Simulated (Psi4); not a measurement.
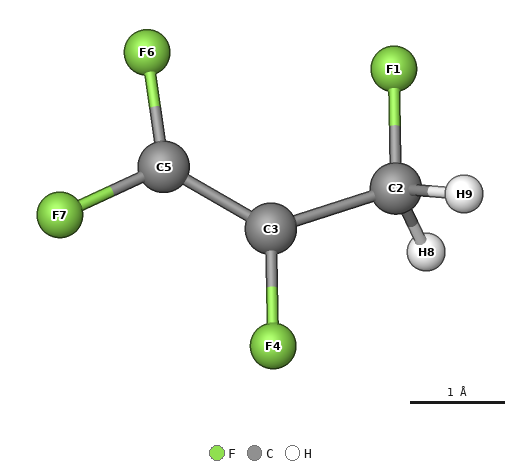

**Figure 1.** The structure (ball-and-stick view, seen at a tilt; atoms are numbered from 1 in the order of the input). Bond lengths as drawn: C–C 1.32 to 1.49 Å, C–F 1.31 to 1.37 Å and C–H 1.10 Å.

# Run report: C₃H₂F₄, single-point calculation

System: C₃H₂F₄, SMILES FCC(F)=C(F)F.
Method: B3LYP/def2-SVPD, RKS (Psi4 1.11).

The geometry comes from this level: PBE0-D4/def2-TZVP.

### The input (job.inp)
```
memory 1600 mb

molecule system {
  0 1
  F     -1.259700     1.424300     0.036600
  C     -1.185100     0.068700     0.194200
  C      0.206400    -0.437300     0.026300
  F      0.276600    -1.767700     0.179600
  C      1.321400     0.223400    -0.240700
  F      1.409000     1.516000    -0.415500
  F      2.488200    -0.362800    -0.361600
  H     -1.546900    -0.194400     1.195100
  H     -1.836000    -0.412600    -0.545100
  units angstrom
  symmetry c1
}

set {
  basis    def2-SVPD
  scf_type df
  guess    sadno
}

energy("b3lyp")
```

Launch command:
```bash
psi4 job.inp job.out -n 1
```

### Log
```
Psi4 1.11 release

   => Loading Basis Set <=

    Name: DEF2-SVPD
    Role: ORBITAL
    Keyword: BASIS

         ---------------------------------------------------------
                                   SCF
                              RKS Reference
                        1 Threads,   1525 MiB Core
         ---------------------------------------------------------

  ==> Geometry <==

    Molecular point group: c1
    Full point group: C1

    Geometry (in Angstrom), charge = 0, multiplicity = 1:

       Center              X                  Y                   Z               Mass
    ------------   -----------------  -----------------  -----------------  -----------------
         F           -1.751469475739     1.310004400009     0.126448121276    18.998403162730
         C           -1.676869475739    -0.045595599991     0.284048121276    12.000000000000
         C           -0.285369475739    -0.551595599991     0.116148121276    12.000000000000
         F           -0.215169475739    -1.881995599991     0.269448121276    18.998403162730
         C            0.829630524261     0.109104400009    -0.150851878724    12.000000000000
         F            0.917230524261     1.401704400009    -0.325651878724    18.998403162730
         F            1.996430524261    -0.477095599991    -0.271751878724    18.998403162730
         H           -2.038669475739    -0.308695599991     1.284948121276     1.007825032230
         H           -2.327769475739    -0.526895599991    -0.455251878724     1.007825032230

  Running in c1 symmetry.

  Rotational constants: A =      0.11814  B =      0.07786  C =      0.04735 [cm^-1]
  Rotational constants: A =   3541.73709  B =   2334.18009  C =   1419.52189 [MHz]
  Nuclear repulsion =  319.177697737356198

  Charge       = 0
  Multiplicity = 1
  Electrons    = 56
  Nalpha       = 28
  Nbeta        = 28

  ==> Algorithm <==

  SCF Algorithm Type is DF.
  DIIS enabled.
  MOM disabled.
  Fractional occupation disabled.
  Guess Type is SADNO.
  Energy threshold   = 1.00e-06
  Density threshold  = 1.00e-06
  Integral threshold = 1.00e-12

  ==> Primary Basis <==

  Basis Set: DEF2-SVPD
    Blend: DEF2-SVPD
    Number of shells: 68
    Number of basis functions: 168
    Number of Cartesian functions: 182
    Spherical Harmonics?: true
    Max angular momentum: 2

  ==> DFT Potential <==

   => LibXC <=

    Version 7.1.2

   => Composite Functional: B3LYP <=

    B3LYP Hyb-GGA Exchange-Correlation Functional

    Deriv               =              1
    GGA                 =           TRUE
    Meta                =          FALSE

    Exchange Hybrid     =           TRUE
    MP2 Hybrid          =          FALSE

   => Exchange Functionals <=

    0.0800   Slater exchange
    0.7200         Becke 88

   => Exact (HF) Exchange <=

    0.2000               HF

   => Correlation Functionals <=

    0.1900   Vosko, Wilk & Nusair (VWN5_RPA)
    0.8100   Lee, Yang & Parr

   => LibXC Density Thresholds  <==

    XC_HYB_GGA_XC_B3LYP:  1.00E-15

   => Molecular Quadrature <=

    Radial Scheme          =       TREUTLER
    Pruning Scheme         =           NONE
    Nuclear Scheme         =       TREUTLER

    Blocking Scheme        =         OCTREE
    BS radius alpha        =              1
    Pruning alpha          =              1
    Radial Points          =             75
    Spherical Points       =            302
    Total Points           =         194575
    Total Blocks           =           1495
    Max Points             =            254
    Max Functions          =            165
    Weights Tolerance      =       1.00E-15

   => Loading Basis Set <=

    Name: (DEF2-SVPD AUX)
    Role: JKFIT
    Keyword: DF_BASIS_SCF

  ==> Integral Setup <==

  DFHelper Memory: AOs need 0.125 GiB; user supplied 0.328 GiB.
  SCF_SUBTYPE=INCORE selected. In-core MEM_DF algorithm will be used.
  Using in-core AOs.

  ==> MemDFJK: Density-Fitted J/K Matrices <==

    J tasked:                   Yes
    K tasked:                   Yes
    wK tasked:                   No
    Memory [MiB]:               335
    Algorithm:                 Core
    Schwarz Cutoff:           1E-12
    Mask sparsity (%):       2.0975
    Fitting Condition:        1E-10

   => Auxiliary Basis Set <=

  Basis Set: (DEF2-SVPD AUX)
    Blend: DEF2-UNIVERSAL-JKFIT
    Number of shells: 187
    Number of basis functions: 569
    Number of Cartesian functions: 679
    Spherical Harmonics?: true
    Max angular momentum: 4

  Cached 100.0% of DFT collocation blocks in 0.790 [GiB].

  Minimum eigenvalue in the overlap matrix is 5.9206249088E-05.
  Reciprocal condition number of the overlap matrix is 5.8220131335E-06.
    Using symmetric orthogonalization.

  ==> Pre-Iterations <==

   -------------------------------------------------------
    Irrep   Nso     Nmo     Nalpha   Nbeta   Ndocc  Nsocc
   -------------------------------------------------------
     A        168     168      28      28      28       0
   -------------------------------------------------------
    Total     168     168      28      28      28       0
   -------------------------------------------------------

  ==> Iterations <==

                           Total Energy        Delta E     RMS |[F,P]|

   @DF-RKS iter   1:  -512.63427074497713   -5.12634e+02   1.47939e-02 ADIIS/DIIS
   @DF-RKS iter   2:  -512.36644007375367    2.67831e-01   1.42696e-02 ADIIS/DIIS
   @DF-RKS iter   3:  -514.10907917835186   -1.74264e+00   6.06521e-03 ADIIS/DIIS
   @DF-RKS iter   4:  -514.43527124403249   -3.26192e-01   2.03320e-03 ADIIS/DIIS
   @DF-RKS iter   5:  -514.47209857305734   -3.68273e-02   6.46497e-04 ADIIS/DIIS
   @DF-RKS iter   6:  -514.47687460724194   -4.77603e-03   2.89187e-04 ADIIS/DIIS
   @DF-RKS iter   7:  -514.47794973388181   -1.07513e-03   4.09607e-05 DIIS
   @DF-RKS iter   8:  -514.47796534660142   -1.56127e-05   1.47946e-05 DIIS
   @DF-RKS iter   9:  -514.47796745415371   -2.10755e-06   3.24656e-06 DIIS
   @DF-RKS iter  10:  -514.47796755708441   -1.02931e-07   1.06453e-06 DIIS
   @DF-RKS iter  11:  -514.47796757039941   -1.33150e-08   2.31169e-07 DIIS
  Energy and wave function converged.

  ==> Post-Iterations <==

   Electrons on quadrature grid:
      Ntotal   =   55.9999867110 ; deviation = -1.329e-05

    Orbital Energies [Eh]
    ---------------------

    Doubly Occupied:

       1A    -24.759287     2A    -24.759109     3A    -24.742872
       4A    -24.715225     5A    -10.378051     6A    -10.305563
       7A    -10.302876     8A     -1.305022     9A     -1.249873
      10A     -1.240009    11A     -1.217122    12A     -0.822232
      13A     -0.740196    14A     -0.657227    15A     -0.614973
      16A     -0.597338    17A     -0.564288    18A     -0.545473
      19A     -0.531070    20A     -0.528299    21A     -0.489699
      22A     -0.483067    23A     -0.475415    24A     -0.455529
      25A     -0.451000    26A     -0.385493    27A     -0.385058
      28A     -0.273539

    Virtual:

      29A      0.001945    30A      0.004267    31A      0.007648
      32A      0.033517    33A      0.071983    34A      0.082407
      35A      0.095843    36A      0.104410    37A      0.112342
      38A      0.114167    39A      0.132197    40A      0.139953
      41A      0.156441    42A      0.172052    43A      0.177077
      44A      0.185584    45A      0.189226    46A      0.199164
      47A      0.216578    48A      0.219042    49A      0.243971
      50A      0.260292    51A      0.274870    52A      0.281561
      53A      0.293640    54A      0.298605    55A      0.310220
      56A      0.320752    57A      0.343605    58A      0.348832
      59A      0.359151    60A      0.376159    61A      0.377464
      62A      0.403758    63A      0.414264    64A      0.417275
      65A      0.433774    66A      0.440681    67A      0.462470
      68A      0.477348    69A      0.503514    70A      0.503564
      71A      0.508878    72A      0.539440    73A      0.549193
      74A      0.575001    75A      0.577633    76A      0.586090
      77A      0.618303    78A      0.620684    79A      0.647742
      80A      0.659621    81A      0.662919    82A      0.694847
      83A      0.718859    84A      0.725352    85A      0.730329
      86A      0.751177    87A      0.759980    88A      0.760244
      89A      0.775248    90A      0.781669    91A      0.788216
      92A      0.803806    93A      0.832996    94A      0.849619
      95A      0.865802    96A      0.928101    97A      0.930590
      98A      0.960051    99A      0.960248   100A      0.970471
     101A      1.007035   102A      1.023748   103A      1.054546
     104A      1.080992   105A      1.092293   106A      1.114699
     107A      1.132045   108A      1.141870   109A      1.173832
     110A      1.242451   111A      1.338752   112A      1.457866
     113A      1.478172   114A      1.523125   115A      1.594964
     116A      1.639488   117A      1.655016   118A      1.689327
     119A      1.731451   120A      1.760830   121A      1.779665
     122A      1.824965   123A      1.837828   124A      1.848353
     125A      1.878601   126A      1.902898   127A      1.933125
     128A      1.934423   129A      1.967784   130A      2.007867
     131A      2.041519   132A      2.058131   133A      2.120814
     134A      2.162598   135A      2.190917   136A      2.212963
     137A      2.277439   138A      2.331908   139A      2.335920
     140A      2.352676   141A      2.426243   142A      2.486740
     143A      2.518659   144A      2.545657   145A      2.670932
     146A      2.782249   147A      2.936403   148A      2.976036
     149A      3.283288   150A      3.298686   151A      3.306497
     152A      3.330620   153A      3.343835   154A      3.360472
     155A      3.368711   156A      3.400027   157A      3.405446
     158A      3.412355   159A      3.440696   160A      3.460768
     161A      3.477734   162A      3.486275   163A      3.560041
     164A      3.733164   165A      3.867428   166A      3.913293
     167A      3.976297   168A      4.087084

    Final Occupation by Irrep:
              A
    DOCC [    28 ]
    NA   [    28 ]
    NB   [    28 ]

  @DF-RKS Final Energy:  -514.47796757039941

   => Energetics <=

    Nuclear Repulsion Energy =            319.1776977373561976
    One-Electron Energy =               -1345.2681322013272620
    Two-Electron Energy =                 559.1296094466857767
    DFT Exchange-Correlation Energy =     -47.5171425531140272
    Empirical Dispersion Energy =           0.0000000000000000
    VV10 Nonlocal Energy =                  0.0000000000000000
    Total Energy =                       -514.4779675703994144

Computation Completed

Properties will be evaluated at   0.000000,   0.000000,   0.000000 [a0]

Properties computed using the SCF density matrix

 Multipole Moments:

 ------------------------------------------------------------------------------------
     Multipole            Electronic (a.u.)      Nuclear  (a.u.)        Total (a.u.)
 ------------------------------------------------------------------------------------

 L = 1.  Multiply by 2.5417464519 to convert [e a0] to [Debye]
 Dipole X            :          4.4710516           -4.9867806           -0.5157290
 Dipole Y            :          0.8092117           -1.1159846           -0.3067729
 Dipole Z            :         -0.8434761            0.9679079            0.1244318
 Magnitude           :                                                    0.6128370

 ------------------------------------------------------------------------------------

	total time  =         12 seconds =       0.20 minutes

    Psi4 run time: 0:00:11.83
```

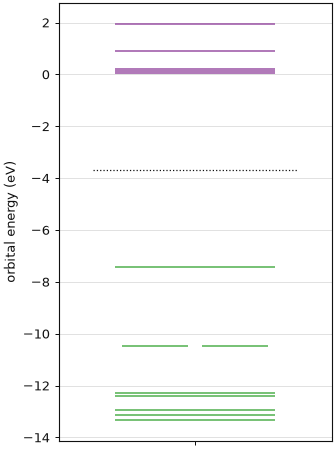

**Figure 2.** Orbital energies near the frontier; the dotted line parts filled from empty levels, and levels within 0.02 eV of each other stand side by side. Highest filled −7.44 eV, lowest empty 0.05 eV, 7.49 eV apart.

### Results in brief

```csv
quantity,value
outcome,converged
total energy,−514.477968 hartree
basis functions,168
HOMO,−7.44 eV
LUMO,0.05 eV
dipole moment,1.56 D
hardware,"1 thread of Intel Xeon (Granite Rapids), 12 GiB of memory available, shared host"
wall time,13 s
peak memory,1.2 GiB
```
